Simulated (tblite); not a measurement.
C$_{3}$H$_{7}$GeO$_{3}$S$_{3}$ (charge −1): geometry relaxation (part 1 of 2)

System: C$_{3}$H$_{7}$GeO$_{3}$S$_{3}$, charge −1.
Method: GFN2-xTB geometry optimisation, gas phase (tblite 0.8.0).

It belongs to a series of runs on one base structure; here: H on C replaced by SO3-.

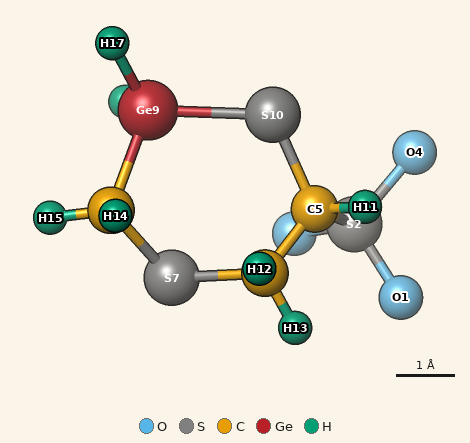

The structure as given in the input (ball-and-stick view, seen at a tilt; atoms are numbered from 1 in the order of the input). Sticks mark near contacts.

**Input**
```
{"job": {"kind": "relax", "xc": "GFN2-xTB", "basis": "xTB"}, "charge": -1, "multiplicity": 1}
O      3.269200    -0.932900    -0.759200
S      2.398100     0.286600    -0.519000
O      1.782500     0.712900    -1.785400
O      3.385400     1.523600     0.087200
C      1.171000    -0.237800     0.687700
C      0.337300    -1.380400     0.223700
S     -0.922000    -0.974100    -0.988000
C     -2.346800    -0.316600    -0.075000
Ge    -1.757800     1.437400     0.526300
S      0.265600     1.194300     1.296600
H      1.759600    -0.599400     1.563300
H     -0.132200    -1.848000     1.117600
H      1.022000    -2.129500    -0.243200
H     -2.627900    -0.938700     0.784900
H     -3.218800    -0.205100    -0.760100
H     -1.643000     2.324200    -0.746400
H     -2.749200     2.095300     1.527500
```

The first line tells a small driver script what to run in tblite; the rest is the geometry in Å.

Command:
```bash
OMP_NUM_THREADS=1 python <driver script> task.json out
```

**What the program printed**
```
step      E/eV     max force
  0    -927.05397    7.074
  1    -928.14857    3.394
  2    -928.28291    4.691
  3    -928.42039    0.772
  4    -928.47577    0.698
  5    -928.59837    0.826
  6    -928.62666    0.680
  7    -928.68315    0.497
  8    -928.70234    0.422
  9    -928.72641    0.322
 10    -928.74109    0.409
 11    -928.75226    0.419
 12    -928.76232    0.331
 13    -928.77514    0.334
 14    -928.78710    0.278
 15    -928.79680    0.264
 16    -928.80559    0.288
 17    -928.81644    0.276
 18    -928.83106    0.339
 19    -928.84885    0.398
 20    -928.86648    0.351
 21    -928.88333    0.362
 22    -928.90449    0.424
 23    -928.93636    0.683
 24    -928.98429    0.987
 25    -929.05223    1.065
 26    -929.13346    0.707
 27    -929.20949    0.703
 28    -929.26457    1.317
 29    -929.29991    1.086
 30    -929.37951    0.729
 31    -929.45323    0.733
 32    -929.52376    0.692
 33    -929.55714    0.531
 34    -929.58742    0.368
 35    -929.61156    0.407
 36    -929.63281    0.521
 37    -929.65645    0.417
 38    -929.67797    0.504
 39    -929.69555    0.404
 40    -929.70991    0.415
 41    -929.72134    0.313
 42    -929.72985    0.195
 43    -929.73663    0.207
 44    -929.74184    0.206
 45    -929.74633    0.209
 46    -929.75042    0.181
 47    -929.75403    0.153
 48    -929.75712    0.140
 49    -929.75985    0.146
 50    -929.76282    0.159
 51    -929.76720    0.215
 52    -929.77411    0.224
 53    -929.78332    0.261
 54    -929.79234    0.246
 55    -929.79952    0.171
 56    -929.80430    0.162
 57    -929.80789    0.177
 58    -929.81156    0.178
 59    -929.81479    0.121
 60    -929.81747    0.146
 61    -929.81984    0.134
 62    -929.82202    0.153
 63    -929.82377    0.103
 64    -929.82484    0.078
 65    -929.82554    0.069
 66    -929.82610    0.084
 67    -929.82662    0.058
 68    -929.82702    0.042
 69    -929.82735    0.046
 70    -929.82768    0.057
 71    -929.82808    0.061
 72    -929.82850    0.047
 73    -929.82890    0.047
 74    -929.82926    0.045
 75    -929.82966    0.046
 76    -929.83019    0.070
 77    -929.83088    0.086
 78    -929.83168    0.084
 79    -929.83246    0.064
 80    -929.83312    0.064
 81    -929.83355    0.055
 82    -929.83379    0.027
 83    -929.83393    0.024
 84    -929.83402    0.020
 85    -929.83409    0.021
 86    -929.83414    0.011
 87    -929.83417    0.011
 88    -929.83419    0.010
 89    -929.83422    0.014
 90    -929.83425    0.014
 91    -929.83427    0.012
 92    -929.83428    0.007
```

**Trajectory as extended XYZ (Å, eV, eV/Å), 28 of the 93 frames kept, from step=0 to step=92**
```
17
Properties=species:S:1:pos:R:3:forces:R:3 step=0 energy=-927.05397
O     3.2692   -0.9329   -0.7592   -1.8970   1.4340   1.0320
S     2.3981    0.2866   -0.5190    6.2770   2.9640  -1.3620
O     1.7825    0.7129   -1.7854   -0.4660  -0.2420   1.3900
O     3.3854    1.5236    0.0872   -3.9660  -4.2640  -1.4440
C     1.1710   -0.2378    0.6877   -0.2080  -0.2460   1.0910
C     0.3373   -1.3804    0.2237    0.1930  -0.6520   0.5170
S    -0.9220   -0.9741   -0.9880   -0.1220  -0.5900  -1.1550
C    -2.3468   -0.3166   -0.0750   -0.9500  -0.0400   0.3970
Ge   -1.7578    1.4374    0.5263    0.2890   0.7870  -0.8960
S     0.2656    1.1943    1.2966    0.6870   0.7040   1.1280
H     1.7596   -0.5994    1.5633   -0.1190   0.4680  -0.5530
H    -0.1322   -1.8480    1.1176   -0.0860   0.0320  -0.4960
H     1.0220   -2.1295   -0.2432   -0.5040   0.5560   0.0530
H    -2.6279   -0.9387    0.7849    0.0340  -0.2310  -0.3950
H    -3.2188   -0.2051   -0.7601    0.7870  -0.4670   0.3200
H    -1.6430    2.3242   -0.7464   -0.2880  -0.1540   0.4770
H    -2.7492    2.0953    1.5275    0.3370  -0.0590  -0.1010
17
Properties=species:S:1:pos:R:3:forces:R:3 step=3 energy=-928.42039
O     3.2345   -0.9047   -0.7265    0.2990  -0.5220   0.1750
S     2.5100    0.3399   -0.5618   -0.3400   0.0210   0.5850
O     1.7718    0.7160   -1.7413   -0.5030   0.3950  -0.3420
O     3.2838    1.4166    0.0574   -0.5770  -0.5130   0.0030
C     1.1807   -0.2281    0.6994    0.1920   0.3200  -0.2420
C     0.3412   -1.3858    0.2351   -0.0230   0.3770  -0.0060
S    -0.9283   -0.9970   -1.0203   -0.1320  -0.3340  -0.1070
C    -2.3625   -0.3146   -0.0636    0.2270   0.0190   0.0480
Ge   -1.7388    1.4585    0.4989    0.4990   0.0530  -0.0980
S     0.2882    1.2205    1.3404    0.2580   0.2990   0.6070
H     1.7614   -0.5846    1.5531    0.1570   0.2240  -0.0520
H    -0.1415   -1.8517    1.1029   -0.2230  -0.0740  -0.1850
H     1.0074   -2.1124   -0.2439   -0.1010   0.1950  -0.0620
H    -2.6282   -0.9526    0.7743    0.0070  -0.2700  -0.1020
H    -3.1978   -0.2239   -0.7544    0.1290  -0.2860  -0.0460
H    -1.6553    2.3226   -0.7326   -0.2080   0.1360   0.0070
H    -2.7337    2.0934    1.5214    0.3380  -0.0400  -0.1850
17
Properties=species:S:1:pos:R:3:forces:R:3 step=7 energy=-928.68315
O     3.2137   -0.9420   -0.6935   -0.4570   0.0790  -0.1370
S     2.4509    0.2992   -0.5618   -0.4110   0.2060  -0.1200
O     1.7060    0.7440   -1.7378    0.1560  -0.3640   0.3000
O     3.1898    1.3568    0.0965    0.0970   0.1870   0.1430
C     1.1635   -0.1822    0.7063   -0.0390   0.0050   0.0080
C     0.3242   -1.3319    0.2301   -0.0630  -0.0880   0.0400
S    -0.9501   -1.0636   -1.0328    0.0810  -0.0180  -0.1960
C    -2.3200   -0.3282   -0.0610    0.0630   0.0070   0.0160
Ge   -1.6287    1.4584    0.4882    0.0000  -0.0600  -0.2310
S     0.3455    1.2650    1.4532   -0.0590  -0.0980  -0.0530
H     1.7987   -0.5299    1.5227    0.0580  -0.0390  -0.0620
H    -0.1787   -1.8441    1.0544   -0.1160  -0.0030   0.1630
H     0.9905   -2.0524   -0.2533    0.1680   0.1730  -0.0040
H    -2.6124   -0.9999    0.7467    0.1630  -0.0070   0.0600
H    -3.1568   -0.2764   -0.7560    0.0810   0.1210  -0.0050
H    -1.6978    2.3575   -0.7398    0.0510  -0.0780   0.0920
H    -2.6455    2.0818    1.4764    0.2290  -0.0230  -0.0120
17
Properties=species:S:1:pos:R:3:forces:R:3 step=10 energy=-928.74109
O     3.1403   -0.9421   -0.7043   -0.0720  -0.1190   0.1110
S     2.4106    0.3099   -0.5427    0.0070   0.0010   0.1000
O     1.6850    0.7147   -1.7277   -0.2860   0.2630  -0.1270
O     3.1681    1.3592    0.1223   -0.1310  -0.0510  -0.1030
C     1.1365   -0.1751    0.7216    0.1600   0.0200  -0.0960
C     0.3087   -1.3272    0.2321    0.0730  -0.0250   0.0860
S    -0.9449   -1.0834   -1.0506    0.1090   0.0420  -0.1040
C    -2.2957   -0.3385   -0.0652    0.0330   0.0170  -0.0510
Ge   -1.5915    1.4446    0.4675   -0.0850   0.0220  -0.1460
S     0.3522    1.2620    1.4764   -0.1850   0.0300   0.0100
H     1.8181   -0.5168    1.5004   -0.0570  -0.1430   0.0440
H    -0.2011   -1.8361    1.0550   -0.0470  -0.0970   0.0780
H     1.0090   -2.0100   -0.2545    0.1200  -0.0010   0.0760
H    -2.5820   -1.0119    0.7441    0.1410   0.0310   0.0410
H    -3.1332   -0.2747   -0.7556   -0.0120   0.1100   0.0050
H    -1.7028    2.3630   -0.7392    0.1240  -0.0960   0.0070
H    -2.5843    2.0743    1.4589    0.1080  -0.0030   0.0710
17
Properties=species:S:1:pos:R:3:forces:R:3 step=14 energy=-928.78710
O     3.0642   -0.9585   -0.6913   -0.0200   0.1300  -0.1250
S     2.3643    0.3167   -0.5442   -0.1770  -0.0380  -0.1240
O     1.6187    0.7454   -1.7194    0.0070   0.0070   0.2030
O     3.1314    1.3579    0.1154    0.0490   0.0070  -0.1360
C     1.1297   -0.1701    0.7310   -0.1980  -0.0520   0.1880
C     0.3118   -1.3325    0.2474   -0.0090  -0.0070  -0.0630
S    -0.9108   -1.0844   -1.0740    0.0570   0.0210   0.1190
C    -2.2681   -0.3447   -0.0842    0.0360   0.0270  -0.0390
Ge   -1.5822    1.4353    0.4322    0.0570   0.0350   0.1230
S     0.3183    1.2551    1.4912    0.1010  -0.1120   0.0860
H     1.8163   -0.5385    1.4958   -0.0730   0.0660   0.0580
H    -0.2183   -1.8468    1.0645    0.1260   0.0160  -0.1420
H     1.0494   -1.9840   -0.2310   -0.0430  -0.1160   0.1200
H    -2.5232   -1.0083    0.7458    0.0420   0.0350  -0.1040
H    -3.1197   -0.2503   -0.7532    0.0030  -0.1150   0.0040
H    -1.6733    2.3509   -0.7514    0.0890   0.0610  -0.2010
H    -2.5154    2.0688    1.4637   -0.0470   0.0360   0.0340
17
Properties=species:S:1:pos:R:3:forces:R:3 step=17 energy=-928.81644
O     3.0131   -0.9570   -0.7019   -0.0620   0.0540  -0.2630
S     2.3154    0.3171   -0.5476    0.0510   0.1170   0.2070
O     1.5575    0.7774   -1.6969   -0.1890  -0.1110  -0.0080
O     3.1086    1.3535    0.0871    0.0770   0.0450  -0.0020
C     1.1034   -0.1731    0.7591    0.2030   0.0000  -0.1100
C     0.3147   -1.3361    0.2509    0.0110  -0.0520   0.0410
S    -0.8798   -1.0822   -1.0765   -0.0500  -0.0070  -0.1850
C    -2.2423   -0.3429   -0.1030    0.0130   0.1160   0.0610
Ge   -1.5652    1.4390    0.4231    0.0700   0.1690  -0.1170
S     0.3071    1.2375    1.5209   -0.0080   0.0230   0.1840
H     1.8038   -0.5444    1.5054    0.0020   0.0460   0.1330
H    -0.2142   -1.8567    1.0515   -0.0950  -0.1400   0.1040
H     1.0706   -1.9862   -0.1965   -0.0240  -0.0910  -0.0150
H    -2.4765   -1.0019    0.7317   -0.0380  -0.0390   0.0040
H    -3.1095   -0.2534   -0.7523    0.0620  -0.1410  -0.0550
H    -1.6374    2.3498   -0.7890    0.0890  -0.0570   0.0450
H    -2.4762    2.0717    1.4723   -0.1120   0.0680  -0.0240
17
Properties=species:S:1:pos:R:3:forces:R:3 step=20 energy=-928.86648
O     2.9057   -0.9334   -0.7798    0.0690  -0.0270  -0.1460
S     2.2323    0.3379   -0.5385    0.2360   0.0330  -0.1740
O     1.4108    0.8118   -1.6380   -0.3330   0.0890   0.0640
O     3.0883    1.3598    0.0331   -0.0300   0.0430   0.1400
C     1.0841   -0.1830    0.8023    0.1690  -0.0200   0.0050
C     0.3212   -1.3571    0.2640    0.0070  -0.0490   0.1340
S    -0.8293   -1.0760   -1.1053   -0.0310  -0.0120   0.1320
C    -2.1921   -0.3191   -0.1285    0.0290  -0.0960  -0.0040
Ge   -1.5202    1.4767    0.3932    0.0570  -0.0810   0.0320
S     0.2841    1.2015    1.6075   -0.2030  -0.0160  -0.0700
H     1.7804   -0.5463    1.5529    0.1570  -0.0680   0.0890
H    -0.2208   -1.8993    1.0428   -0.1990  -0.0070   0.0910
H     1.1014   -2.0129   -0.1338   -0.0770   0.0450  -0.1790
H    -2.3967   -0.9925    0.7038   -0.0250   0.0580   0.0940
H    -3.0772   -0.2886   -0.7615    0.1330   0.0320  -0.0700
H    -1.5479    2.3399   -0.8561    0.0960   0.0140   0.1570
H    -2.4312    2.0926    1.4802   -0.0560   0.0630  -0.2950
17
Properties=species:S:1:pos:R:3:forces:R:3 step=24 energy=-928.98429
O     2.7578   -0.8721   -0.9839   -0.0250   0.5120  -0.0480
S     2.1300    0.3815   -0.5646   -0.8160  -0.1490   0.0820
O     1.0923    0.8889   -1.4841    0.7170   0.2270   0.6390
O     3.0429    1.3765   -0.0212   -0.2720  -0.1810  -0.3170
C     1.1088   -0.2160    0.8808   -0.2720  -0.2050   0.1640
C     0.3345   -1.4007    0.3293    0.0430   0.0780  -0.0680
S    -0.7562   -1.0881   -1.1006    0.1390  -0.3510   0.2820
C    -2.1029   -0.3057   -0.1605   -0.0730  -0.0410   0.0460
Ge   -1.4299    1.5028    0.3443   -0.0990  -0.3040  -0.1340
S     0.2079    1.1199    1.7262    0.4000  -0.3320  -0.2120
H     1.8009   -0.5619    1.6548    0.0770  -0.0220  -0.2450
H    -0.2907   -1.9598    1.0558    0.3740   0.3360  -0.1170
H     1.1112   -2.0454   -0.0953   -0.1180  -0.0570   0.1150
H    -2.2870   -0.9579    0.6947   -0.1210   0.1020   0.1080
H    -2.9742   -0.3396   -0.8065   -0.0530   0.1940  -0.0320
H    -1.3628    2.3338   -0.9043    0.1460   0.1410   0.0420
H    -2.3894    2.1559    1.3734   -0.0470   0.0510  -0.3040
17
Properties=species:S:1:pos:R:3:forces:R:3 step=27 energy=-929.20949
O     2.5595   -0.7424   -1.2100   -0.5840   0.2560   0.1240
S     1.9405    0.4083   -0.5582    0.3510   0.1080   0.5990
O     0.7976    1.0196   -1.2459    0.1590   0.2700   0.1040
O     2.9256    1.3687   -0.0949   -0.2250   0.0620  -0.0090
C     1.1011   -0.2781    0.9864    0.2210   0.0100  -0.4880
C     0.3508   -1.4395    0.4038    0.1090  -0.2070  -0.1800
S    -0.6647   -1.1701   -1.0544   -0.3080  -0.3990  -0.4020
C    -2.0045   -0.3199   -0.1938   -0.0750  -0.0060  -0.0410
Ge   -1.3174    1.4702    0.2646    0.3890   0.3160  -0.2420
S     0.1628    0.9900    1.8221    0.0770   0.1530   0.0770
H     1.8614   -0.5870    1.7126   -0.0470  -0.0830  -0.3240
H    -0.3374   -1.9700    1.0677    0.4030  -0.1190   0.3710
H     1.1127   -2.0631   -0.0528    0.2300  -0.5240   0.3890
H    -2.1795   -0.9056    0.7109   -0.3660   0.0380  -0.0270
H    -2.8528   -0.3525   -0.8637   -0.2210   0.0630   0.0570
H    -1.1423    2.3556   -0.9301    0.0280   0.1470   0.0150
H    -2.3204    2.2277    1.1742   -0.1430  -0.0860  -0.0240
17
Properties=species:S:1:pos:R:3:forces:R:3 step=31 energy=-929.45323
O     2.4239   -0.6727   -1.2687    0.0260  -0.2510   0.0230
S     1.8966    0.4376   -0.5065   -0.1890   0.1950  -0.4570
O     0.7450    1.0925   -1.1391   -0.4010   0.2490  -0.0060
O     2.8916    1.3940   -0.1120    0.4410   0.3040   0.5000
C     1.1057   -0.3004    0.9687   -0.0240   0.0070   0.0500
C     0.3695   -1.4841    0.3937    0.0100  -0.1860   0.0960
S    -0.6701   -1.2444   -1.0731   -0.1340  -0.2230   0.2410
C    -1.9845   -0.3221   -0.2143    0.0870   0.0290  -0.0740
Ge   -1.2467    1.4888    0.2143    0.1560  -0.0950   0.0170
S     0.1673    0.9562    1.8437    0.0100   0.0110  -0.0730
H     1.8705   -0.6120    1.6830    0.0620  -0.1160  -0.1920
H    -0.2828   -1.9838    1.1192    0.1730  -0.0470   0.1140
H     1.1464   -2.1480    0.0206    0.0250  -0.2570   0.0960
H    -2.1955   -0.8764    0.7079   -0.1680   0.1130  -0.1490
H    -2.8511   -0.3394   -0.8685   -0.0200   0.0850   0.0470
H    -1.0712    2.3917   -0.9496   -0.0920   0.3700  -0.1380
H    -2.3214    2.2345    1.1189    0.0360  -0.1880  -0.0940
17
Properties=species:S:1:pos:R:3:forces:R:3 step=34 energy=-929.58742
O     2.3360   -0.6193   -1.3147    0.2140   0.2440  -0.0690
S     1.8722    0.4861   -0.5018   -0.0530   0.1010   0.0790
O     0.6880    1.1792   -1.0533    0.0450   0.0030  -0.3180
O     2.8848    1.4221   -0.0555   -0.1180  -0.3390  -0.0830
C     1.1206   -0.3217    0.9448   -0.0610  -0.0720   0.0450
C     0.3887   -1.5362    0.4049    0.0360  -0.0380   0.2160
S    -0.7088   -1.3590   -1.0341    0.1090  -0.0590   0.2050
C    -1.9679   -0.3328   -0.2284   -0.0230   0.1600  -0.0030
Ge   -1.1671    1.4796    0.1685   -0.2270   0.1410  -0.2210
S     0.1856    0.9291    1.8419    0.0780  -0.1660   0.1290
H     1.9158   -0.6420    1.6187    0.0510   0.0000  -0.0550
H    -0.2271   -1.9873    1.1862   -0.0130  -0.1290   0.1240
H     1.1525   -2.2407    0.0649   -0.0880   0.0180   0.0370
H    -2.2601   -0.8368    0.7001    0.0480   0.1160  -0.0510
H    -2.8408   -0.3106   -0.8754    0.0890   0.0860  -0.1130
H    -1.0461    2.4870   -0.9462   -0.1880   0.1930  -0.0110
H    -2.3331    2.2152    1.0180    0.1000  -0.2590   0.0890
17
Properties=species:S:1:pos:R:3:forces:R:3 step=37 energy=-929.65645
O     2.3653   -0.5822   -1.3213   -0.0700   0.1430  -0.2090
S     1.8599    0.5074   -0.5116    0.1620  -0.3240   0.2060
O     0.6932    1.2170   -1.0871    0.0600  -0.0860  -0.1220
O     2.8875    1.3975   -0.0195   -0.1880   0.0640  -0.0350
C     1.1201   -0.3352    0.9340    0.1250   0.0140  -0.1070
C     0.3973   -1.5627    0.4398   -0.1550  -0.0530   0.0310
S    -0.7225   -1.4131   -0.9766   -0.0830   0.0780  -0.1130
C    -1.9709   -0.3161   -0.2354    0.0750  -0.0050  -0.0840
Ge   -1.1718    1.4909    0.1324    0.2470   0.1140   0.0740
S     0.2028    0.9067    1.8385   -0.2710   0.0540  -0.0910
H     1.9435   -0.6553    1.5717    0.0990   0.1180   0.0180
H    -0.1978   -2.0057    1.2363   -0.0750  -0.1500   0.2510
H     1.1392   -2.2789    0.0830    0.0490   0.0260   0.0560
H    -2.2969   -0.7998    0.6885    0.0410   0.1610   0.0880
H    -2.8341   -0.2780   -0.8932    0.1120  -0.0070  -0.2040
H    -1.0910    2.5657   -0.9440   -0.1100  -0.0230   0.0600
H    -2.3308    2.1540    1.0028   -0.0170  -0.1240   0.1810
17
Properties=species:S:1:pos:R:3:forces:R:3 step=41 energy=-929.72134
O     2.3357   -0.5174   -1.4016    0.0590  -0.2380  -0.0220
S     1.8331    0.4982   -0.5096   -0.1780   0.1470  -0.2110
O     0.6665    1.2210   -1.0993    0.0740  -0.0850   0.1960
O     2.8448    1.3914    0.0028   -0.1110   0.0620   0.0470
C     1.1186   -0.3602    0.9365   -0.0900  -0.0010   0.0000
C     0.3822   -1.6044    0.4899    0.0850   0.0090  -0.0100
S    -0.7274   -1.4504   -0.9451    0.0710  -0.0730   0.0790
C    -1.9409   -0.2921   -0.2634    0.0390   0.0740  -0.0430
Ge   -1.1187    1.5160    0.0985   -0.0690  -0.1000   0.0330
S     0.1706    0.8731    1.8413    0.1330  -0.0260  -0.0860
H     1.9826   -0.6388    1.5450   -0.0850   0.0860   0.0180
H    -0.1906   -2.0519    1.3158    0.0700   0.0860  -0.1300
H     1.1384   -2.3038    0.1258   -0.0480  -0.0910   0.0740
H    -2.2893   -0.7252    0.6813   -0.0160   0.1570  -0.0820
H    -2.7808   -0.2591   -0.9537    0.0890  -0.0090  -0.0580
H    -1.1238    2.6329   -0.9442   -0.0250  -0.0060   0.0780
H    -2.3078    2.0827    1.0184    0.0020   0.0070   0.1180
17
Properties=species:S:1:pos:R:3:forces:R:3 step=44 energy=-929.74184
O     2.3337   -0.5292   -1.4128   -0.0420   0.0220   0.0760
S     1.8200    0.4917   -0.5272    0.0520   0.0000   0.1720
O     0.6594    1.2219   -1.0980   -0.1630  -0.0360  -0.1210
O     2.8123    1.3955    0.0069    0.0140  -0.0370  -0.0770
C     1.1106   -0.3637    0.9313    0.0890   0.0300  -0.0880
C     0.3875   -1.6140    0.4994    0.0290  -0.0170  -0.0180
S    -0.7206   -1.4642   -0.9327    0.0290  -0.0660  -0.0110
C    -1.9253   -0.2759   -0.2822    0.0410  -0.0270  -0.0330
Ge   -1.1106    1.5181    0.0990   -0.1420   0.0750   0.0090
S     0.1719    0.8689    1.8324    0.0910   0.0250   0.0200
H     1.9772   -0.6212    1.5412    0.0050   0.0170   0.0230
H    -0.1778   -2.0597    1.3233   -0.0910   0.0560   0.0370
H     1.1378   -2.3258    0.1551    0.0460  -0.0700  -0.0340
H    -2.2862   -0.6811    0.6665   -0.0640   0.0380  -0.0130
H    -2.7570   -0.2561   -0.9807    0.0630   0.0190  -0.0830
H    -1.1407    2.6476   -0.9389    0.0050  -0.0420   0.1390
H    -2.2992    2.0591    1.0559    0.0380   0.0130   0.0030
```

The GFN2-xTB geometry optimisation behind this (17 atoms in its input) needed 1.2 s (wall time) on one thread of Arm Neoverse V1, with a peak memory of 0.18 GiB. The host was shared, so the time is rough.
